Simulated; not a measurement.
# States layer by layer in Sr/Ag(100)

The density of states of Sr/Ag(100), projected onto the atoms of each layer (PBE, 5 × 5 k-points in the plane). Symbols along the top name the layers, the dashed line is the Fermi level. The brightest or darkest 1 % of values share one colour.

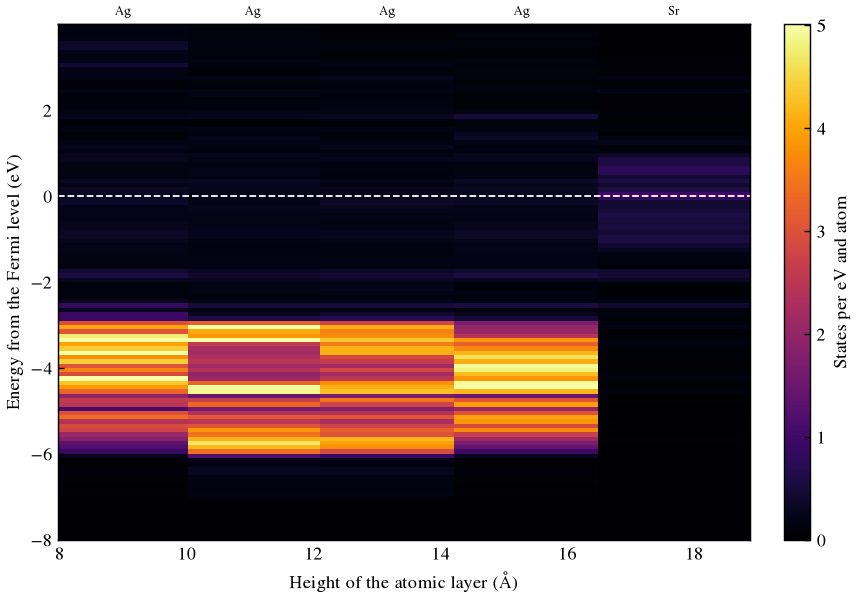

Within 1 eV of the Fermi level the Sr layer at 17.7 Å (one atom a cell, where full layers have four) has the most states, 0.56 per eV and atom, and the Ag layers at 11.0 and 13.2 Å the fewest, 0.21. There is one Sr atom to 33.5 Å² of surface. Sr sits on the upper face alone, in hollows; whether it would rather sit elsewhere isn't told here. The lower face is bare.

Unless a measurement is named, the values are calculated.

Run time: 4.6 min on 4 threads of Arm Neoverse V1, shared host (relaxation of atoms and DOS, PBE, SrAg16, 17 atoms, k-mesh 5×5×1, cutoff 420 eV).
